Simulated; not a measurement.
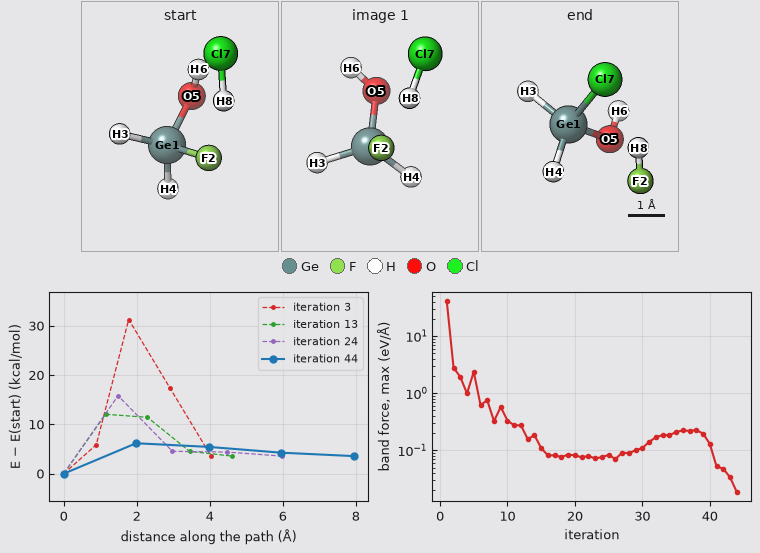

A nudged-elastic-band calculation for GeH$_{4}$OClF. Images are numbered from 0 (start) to 4 (end). The plot follows the band through its iterations. Style: ball-and-stick. Shown from a free direction.

Level of theory: RKS PBE/def2-SVP.

Input
```yaml
crystal:
  periodic: [false, false, false]
  atoms:
    - { symbol: Ge, position_ang: [-0.120768, 0.234685, -0.120719] }
    - { symbol: F, position_ang: [0.199909, 0.16697, 1.649524] }
    - { symbol: H, position_ang: [1.290783, 0.211856, -0.753416] }
    - { symbol: H, position_ang: [-0.992011, 1.480768, -0.359564] }
    - { symbol: O, position_ang: [-1.123911, -1.179794, -0.489863] }
    - { symbol: H, position_ang: [-0.676938, -1.99276, -0.164363] }
    - { symbol: Cl, position_ang: [0.844918, -2.784795, 1.602024] }
    - { symbol: H, position_ang: [0.595718, -1.52993, 1.937177] }
basis:
  gaussian: { orbitals: def2-SVP }
hamiltonian:
  xc: pbe
neb:
  order_check: false
  images: 3
  f_tol: 0.03
  max_iterations: 60
  climbing: false
  final_atoms:
    - { symbol: Ge, position_ang: [0.27901063, -0.34475564, -0.28879836] }
    - { symbol: F, position_ang: [-0.58716711, -0.23964545, 2.73012493] }
    - { symbol: H, position_ang: [1.09151452, -0.3085299, -1.60897528] }
    - { symbol: H, position_ang: [-0.01054524, 0.99853524, 0.39110683] }
    - { symbol: O, position_ang: [-1.28749627, -1.1648284, -0.5140487] }
    - { symbol: H, position_ang: [-1.18449104, -1.99062781, -1.02439269] }
    - { symbol: Cl, position_ang: [1.55927759, -1.55172332, 1.07086338] }
    - { symbol: H, position_ang: [0.15759692, -0.79142472, 2.54491989] }
  initial_path:
    images:
      - { positions_ang: [[-0.120768, 0.234685, -0.120719], [0.199909, 0.16697, 1.649524], [1.290783, 0.211856, -0.753416], [-0.992011, 1.480768, -0.359564], [-1.123911, -1.179794, -0.489863], [-0.676938, -1.99276, -0.164363], [0.844918, -2.784795, 1.602024], [0.595718, -1.52993, 1.937177]] }
      - { positions_ang: [[-0.07088824, 0.12007696, -0.05549253], [0.11646546, 0.07233504, 1.84417439], [1.3584779, 0.12333286, -0.64912359], [-0.88761671, 1.37335262, -0.41435762], [-0.9862175, -1.31148395, -0.53379168], [-0.97618254, -1.95951583, 0.01770944], [0.9075233, -2.48767026, 1.17513442], [0.55613834, -1.32342744, 1.91654717]] }
      - { positions_ang: [[-0.02100848, 0.00546892, 0.00973394], [0.03302192, -0.02229993, 2.03882478], [1.42617279, 0.03480972, -0.54483119], [-0.78322241, 1.26593724, -0.46915123], [-0.84852401, -1.4431739, -0.57772036], [-1.27542708, -1.92627165, 0.19978188], [0.97012859, -2.19054552, 0.74824483], [0.51655867, -1.11692488, 1.89591735]] }
      - { positions_ang: [[0.12900108, -0.16964336, -0.13953221], [-0.2770726, -0.13097269, 2.38447485], [1.25884366, -0.13686009, -1.07690323], [-0.39688382, 1.13223624, -0.0390222], [-1.06801014, -1.30400115, -0.54588453], [-1.22995906, -1.95844973, -0.4123054], [1.26470309, -1.87113442, 0.90955411], [0.3370778, -0.9541748, 2.22041862]] }
      - { positions_ang: [[0.27901063, -0.34475564, -0.28879836], [-0.58716711, -0.23964545, 2.73012493], [1.09151452, -0.3085299, -1.60897528], [-0.01054524, 0.99853524, 0.39110683], [-1.28749627, -1.1648284, -0.5140487], [-1.18449104, -1.99062781, -1.02439269], [1.55927759, -1.55172332, 1.07086338], [0.15759692, -0.79142472, 2.54491989]] }
```

Command:
```bash
dft run input.yaml --threads 2 --pin off --max-ram 3072MiB --backend cpu --events-out ev --progress --plain --runs-dir out
```

> Did the band converge, and can the barrier be trusted?

The run is converged, with reservations. The band converged in 44 iterations. The largest component of the band force went from 41 to 0.019 eV/Å. No image climbed, so unless symmetry puts the highest image on the saddle point, the true maximum along this path can be higher. So few images resolve the path coarsely. The first iteration put the highest image at 133.0 kcal/mol. The highest point, image 1, lies 6.2 kcal/mol above the start and 2.6 kcal/mol above the end; the end is at +3.6 kcal/mol relative to the start.

The run took 3 min on 2 threads of Arm Neoverse V2, with other jobs on the host, peak memory 0.14 GiB.
